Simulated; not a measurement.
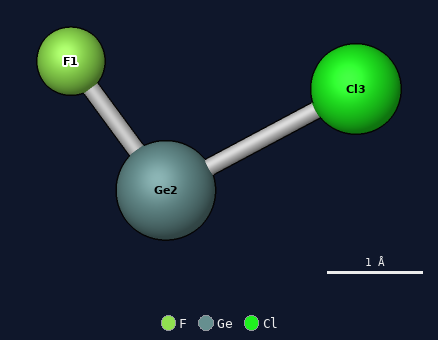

*The starting structure (ball-and-stick view, seen on its broad side; atoms are numbered from 1 in the order of the input). Sticks mark near contacts.*

Bond lengths as drawn: Cl–Ge 2.29 Å and F–Ge 1.69 Å.

**Run report: GeClF (charge +1), geometry relaxation**

- system: GeClF, charge +1, multiplicity 2
- method: HF/3-21G, UHF

The geometry was optimised with HF/3-21G. Figures and captions count atoms from 1; the log counts them from 0 in places.

The input:
```yaml
crystal:
  periodic: [false, false, false]
  atoms:
    - symbol: F
      position_ang: [0.090876, 1.409007, 0.194608]
    - symbol: Ge
      position_ang: [-0.775038, 0.093482, -0.410962]
    - symbol: Cl
      position_ang: [0.673362, -1.567289, 0.203254]
basis:
  gaussian:
    orbitals: 3-21G.json
magnetization:
  spin_polarized: true
  initial_magnetization: 1
total_charge: 1
hamiltonian:
  xc: hf
relax: {}
```

Command:
```bash
dft run job.yaml --threads 1 --pin off --max-ram 3480MiB --events-out events.jsonl --progress --plain --runs-dir runs
```

The program's output:
```
The last accepted step is kept in runs//last_step.txt (removed where the run ends without a failure and the disk answers)
Functional definition: HF
  name "HF"
  exchange = exact_x
  correlation = 0
474 factors; integrals over basis functions are off by at most 4.9e-5 eV
mean field evaluation 1: about -71322.5184 eV, gradient 3.8e1 eV
mean field evaluation 2: about -71322.5266 eV, gradient 3.8e1 eV
mean field evaluation 4: about -71328.5441 eV, gradient 2.8e0 eV
mean field evaluation 8: about -71328.7207 eV, gradient 2.8e-1 eV
mean field evaluation 16: about -71328.7345 eV, gradient 1.4e-5 eV
mean field evaluation 32: about -71328.0939 eV, gradient 3.6e-1 eV
mean field evaluation 64: about -71328.1031 eV, gradient 9.1e-1 eV
mean field evaluation 96: about -71326.0706 eV, gradient 3.4e0 eV
mean field evaluation 128: about -71328.5369 eV, gradient 2.8e0 eV
mean field -71328.73446476 eV, -2621.2826432272 hartree, gradient 1.4e-5 eV, S^2 0.804875; 5 other end points of the search recorded, 0 dependent functions left out
the calculation of the forces begins
reference -71328.73446476 eV, -2621.2826432272 hartree; 29, 28 occupied and 16, 17 virtual orbitals, 474 factors
relax step   1: F+E_penalty+E_count = -71328.73446476 eV  Δ(F+E_penalty+E_count) = +0.000e0 eV  max|allowed force component| = 1.379e0 eV/Å  Δτ_max = 0.0000 Å  (257 SCF iters, accepted)
these checks for a lower state are left out or cut short: starts, cluster_reference, orbital_swaps, neighbouring_geometries, increment
474 factors; integrals over basis functions are off by at most 4.8e-5 eV
mean field evaluation 160: about -71328.8882 eV, gradient 2.5e-5 eV
mean field -71328.88823734 eV, -2621.2882942653 hartree, gradient 3.2e-5 eV, S^2 0.805822; 0 other end points of the search recorded, 0 dependent functions left out
the calculation of the forces begins
reference -71328.88823734 eV, -2621.2882942653 hartree; 29, 28 occupied and 16, 17 virtual orbitals, 474 factors
relax step   2: F+E_penalty+E_count = -71328.88823734 eV  Δ(F+E_penalty+E_count) = -1.538e-1 eV  max|allowed force component| = 1.325e0 eV/Å  Δτ_max = 0.1945 Å  (53 SCF iters, accepted)
these checks for a lower state are left out or cut short: starts, cluster_reference, orbital_swaps, neighbouring_geometries, increment
474 factors; integrals over basis functions are off by at most 4.9e-5 eV
mean field -71328.90363772 eV, -2621.2888602187 hartree, gradient 3.4e-5 eV, S^2 0.804523; 0 other end points of the search recorded, 0 dependent functions left out
the calculation of the forces begins
reference -71328.90363772 eV, -2621.2888602187 hartree; 29, 28 occupied and 16, 17 virtual orbitals, 474 factors
relax step   3: F+E_penalty+E_count = -71328.90363772 eV  Δ(F+E_penalty+E_count) = -1.540e-2 eV  max|allowed force component| = 9.131e-1 eV/Å  Δτ_max = 0.0930 Å  (41 SCF iters, accepted)
these checks for a lower state are left out or cut short: starts, cluster_reference, orbital_swaps, neighbouring_geometries, increment
474 factors; integrals over basis functions are off by at most 4.9e-5 eV
mean field -71328.92171627 eV, -2621.2895245934 hartree, gradient 2.1e-5 eV, S^2 0.804860; 0 other end points of the search recorded, 0 dependent functions left out
the calculation of the forces begins
reference -71328.92171627 eV, -2621.2895245934 hartree; 29, 28 occupied and 16, 17 virtual orbitals, 474 factors
relax step   4: F+E_penalty+E_count = -71328.92171627 eV  Δ(F+E_penalty+E_count) = -1.808e-2 eV  max|allowed force component| = 9.360e-2 eV/Å  Δτ_max = 0.0462 Å  (41 SCF iters, accepted)
these checks for a lower state are left out or cut short: starts, cluster_reference, orbital_swaps, neighbouring_geometries, increment
474 factors; integrals over basis functions are off by at most 4.9e-5 eV
mean field evaluation 192: about -71328.9219 eV, gradient 3.0e-5 eV
mean field -71328.92188111 eV, -2621.2895306509 hartree, gradient 3.0e-5 eV, S^2 0.804645; 0 other end points of the search recorded, 0 dependent functions left out
the calculation of the forces begins
reference -71328.92188111 eV, -2621.2895306509 hartree; 29, 28 occupied and 16, 17 virtual orbitals, 474 factors
relax step   5: F+E_penalty+E_count = -71328.92188111 eV  Δ(F+E_penalty+E_count) = -1.648e-4 eV  max|allowed force component| = 1.459e-2 eV/Å  Δτ_max = 0.0036 Å  (42 SCF iters, accepted)
these checks for a lower state are left out or cut short: starts, cluster_reference, orbital_swaps, neighbouring_geometries, increment
474 factors; integrals over basis functions are off by at most 4.9e-5 eV
mean field -71328.92195916 eV, -2621.2895335193 hartree, gradient 3.0e-5 eV, S^2 0.804114; 0 other end points of the search recorded, 0 dependent functions left out
the calculation of the forces begins
reference -71328.92195916 eV, -2621.2895335193 hartree; 29, 28 occupied and 16, 17 virtual orbitals, 474 factors
relax step   6: F+E_penalty+E_count = -71328.92195916 eV  Δ(F+E_penalty+E_count) = -7.805e-5 eV  max|allowed force component| = 1.482e-2 eV/Å  Δτ_max = 0.0025 Å  (40 SCF iters, accepted)
these checks for a lower state are left out or cut short: starts, cluster_reference, orbital_swaps, neighbouring_geometries, increment
474 factors; integrals over basis functions are off by at most 4.9e-5 eV
mean field -71328.92199798 eV, -2621.2895349460 hartree, gradient 3.0e-5 eV, S^2 0.803829; 0 other end points of the search recorded, 0 dependent functions left out
the calculation of the forces begins
reference -71328.92199798 eV, -2621.2895349460 hartree; 29, 28 occupied and 16, 17 virtual orbitals, 474 factors
relax step   7: F+E_penalty+E_count = -71328.92199798 eV  Δ(F+E_penalty+E_count) = -3.882e-5 eV  max|allowed force component| = 2.404e-2 eV/Å  Δτ_max = 0.0017 Å  (41 SCF iters, accepted)
these checks for a lower state are left out or cut short: starts, cluster_reference, orbital_swaps, neighbouring_geometries, increment
474 factors; integrals over basis functions are off by at most 5.2e-5 eV
mean field -71328.92232519 eV, -2621.2895469707 hartree, gradient 6.6e-5 eV, S^2 0.800328; 0 other end points of the search recorded, 0 dependent functions left out
the calculation of the forces begins
reference -71328.92232519 eV, -2621.2895469707 hartree; 29, 28 occupied and 16, 17 virtual orbitals, 474 factors
relax step   8: F+E_penalty+E_count = -71328.92232519 eV  Δ(F+E_penalty+E_count) = -3.272e-4 eV  max|allowed force component| = 4.031e-3 eV/Å  Δτ_max = 0.0134 Å  (35 SCF iters, accepted)
474 factors; integrals over basis functions are off by at most 5.2e-5 eV
mean field evaluation 224: about -71328.9026 eV, gradient 6.0e-1 eV
mean field evaluation 256: about -71327.8406 eV, gradient 6.3e-2 eV
mean field evaluation 288: about -71327.4157 eV, gradient 4.9e0 eV
```

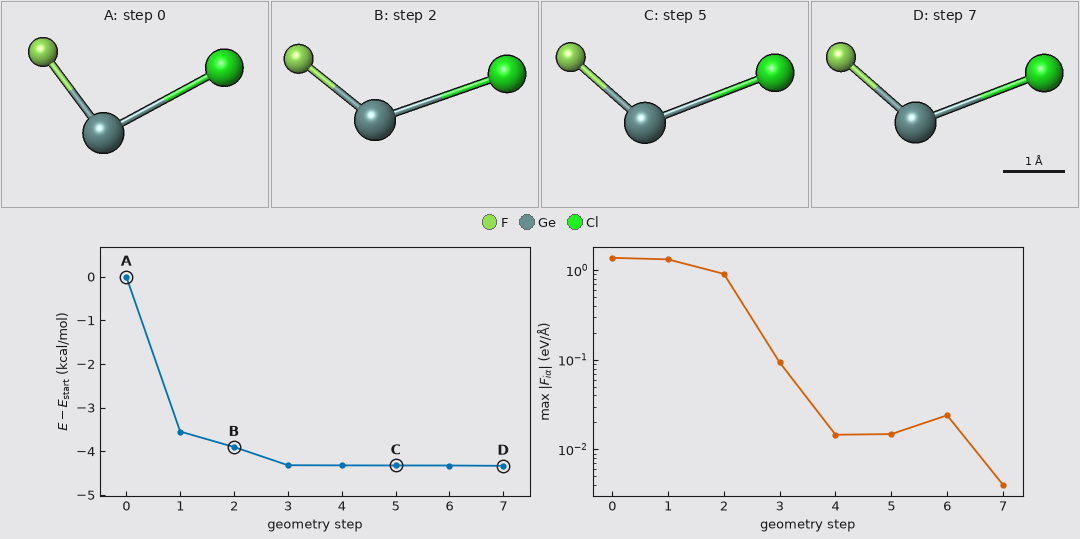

*Frames of the relaxation (ball-and-stick view, seen on its broad side) above the curves, on which the letters mark them (the first geometry is step 0 here and step 1 in the log).*

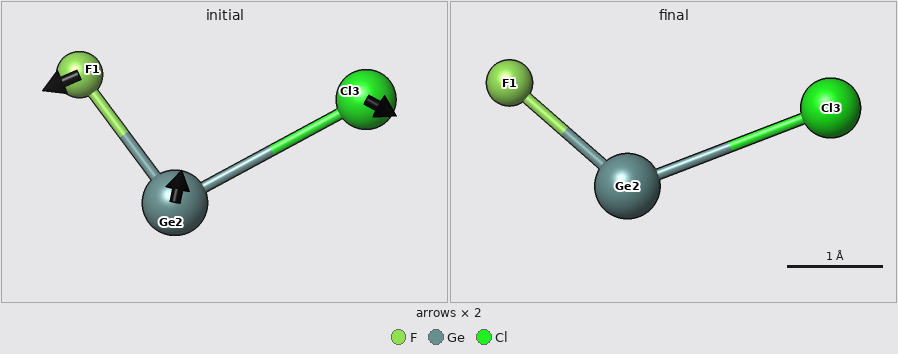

*Before (left) and after (right) the relaxation, at one scale (ball-and-stick view, seen on its broad side). The black arrows give the displacements, magnified 2 times.*

The largest move after the best rigid fit is that of F1, 0.22 Å. By element the largest moves are F 0.22 Å, Cl 0.19 Å, Ge 0.18 Å. Among the contacts that change: F1–Ge2 1.687 → 1.655 Å, Ge2–Cl3 2.288 → 2.293 Å. Among the angles that change: F1–Ge2–Cl3 98.3° → 117.8°. The energy falls by 4.33 kcal/mol in 7 geometry steps. The largest force component goes from 1.4 to 0.004 eV/Å. (Atoms are counted from 1 in the order of the input.)

```
mean field -71328.92232519 eV, -2621.2895469707 hartree, gradient 6.6e-5 eV, S^2 0.800328; 1 other end points of the search recorded, 0 dependent functions left out
the calculation of the forces begins
reference -71328.92232519 eV, -2621.2895469707 hartree; 29, 28 occupied and 16, 17 virtual orbitals, 474 factors
Total energy: -71328.92232519 eV, -2621.2895469707 hartree
Atom 0 at    -0.037747     1.579805     0.142471 Å, force     0.001174     0.000064     0.000643 eV/Å
Atom 1 at    -0.617736     0.102208    -0.324730 Å, force     0.000622    -0.004031    -0.000079 eV/Å
Atom 2 at     0.644683    -1.746813     0.169159 Å, force    -0.001796     0.003967    -0.000565 eV/Å
Dipole moment:    -0.563386     0.016586    -0.303905 e Å
```

Trajectory as extended XYZ (Å, eV, eV/Å), 8 frames, from step=1 to step=8:
```
3
Properties=species:S:1:pos:R:3:forces:R:3 step=1 energy=-71328.73447
F     0.0909    1.4090    0.1946   -1.0585  -0.6374  -0.6400
Ge   -0.7750    0.0935   -0.4110    0.9182   1.3785   0.6405
Cl    0.6734   -1.5673    0.2033    0.1402  -0.7411  -0.0004
3
Properties=species:S:1:pos:R:3:forces:R:3 step=2 energy=-71328.88824
F    -0.0084    1.5722    0.1576   -0.6610  -1.2503  -0.4877
Ge   -0.6642    0.0994   -0.3502    0.6907   1.3249   0.5115
Cl    0.6618   -1.7364    0.1795   -0.0297  -0.0746  -0.0238
3
Properties=species:S:1:pos:R:3:forces:R:3 step=3 energy=-71328.90364
F    -0.0696    1.6107    0.1284    0.4135   0.8276   0.3098
Ge   -0.5858    0.1214   -0.3054   -0.4570  -0.9131  -0.3422
Cl    0.6446   -1.7969    0.1639    0.0435   0.0855   0.0324
3
Properties=species:S:1:pos:R:3:forces:R:3 step=4 energy=-71328.92172
F    -0.0389    1.5884    0.1427   -0.0298  -0.0936  -0.0258
Ge   -0.6251    0.1120   -0.3277    0.0372   0.0742   0.0278
Cl    0.6532   -1.7651    0.1719   -0.0074   0.0194  -0.0020
3
Properties=species:S:1:pos:R:3:forces:R:3 step=5 energy=-71328.92188
F    -0.0376    1.5850    0.1431   -0.0040  -0.0121  -0.0034
Ge   -0.6264    0.1121   -0.3284    0.0134  -0.0025   0.0070
Cl    0.6532   -1.7619    0.1722   -0.0093   0.0146  -0.0036
3
Properties=species:S:1:pos:R:3:forces:R:3 step=6 energy=-71328.92196
F    -0.0376    1.5842    0.1430   -0.0031  -0.0087  -0.0026
Ge   -0.6252    0.1107   -0.3279    0.0129  -0.0061   0.0063
Cl    0.6520   -1.7597    0.1718   -0.0098   0.0148  -0.0038
3
Properties=species:S:1:pos:R:3:forces:R:3 step=7 energy=-71328.92200
F    -0.0373    1.5831    0.1431    0.0029   0.0105   0.0027
Ge   -0.6250    0.1102   -0.3279    0.0073  -0.0240   0.0015
Cl    0.6515   -1.7581    0.1717   -0.0103   0.0136  -0.0042
3
Properties=species:S:1:pos:R:3:forces:R:3 step=8 energy=-71328.92233
F    -0.0377    1.5798    0.1425    0.0012   0.0001   0.0006
Ge   -0.6177    0.1022   -0.3247    0.0006  -0.0040  -0.0001
Cl    0.6447   -1.7468    0.1692   -0.0018   0.0040  -0.0006
```

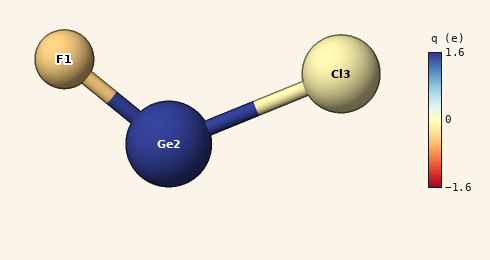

*Mulliken charges, as the colour of each atom (ball-and-stick view, seen at a tilt; atoms are numbered from 1 in the order of the input; Mulliken charges depend strongly on the basis).*

By element: F −0.42, Ge +1.53 and Cl −0.10 e.

Results in brief:

| quantity | value |
| --- | --- |
| outcome | converged |
| total energy | −2621.289547 hartree |
| basis functions | 45 |
| largest force | 0.004 eV/Å |
| ⟨S²⟩ | 0.800 |
| SCF solution under orbital rotations | stable |
| hardware | 1 thread of Arm Neoverse V2, 112 GiB of memory available, shared host |
| wall time | 9 s |
| peak memory | 0.11 GiB |
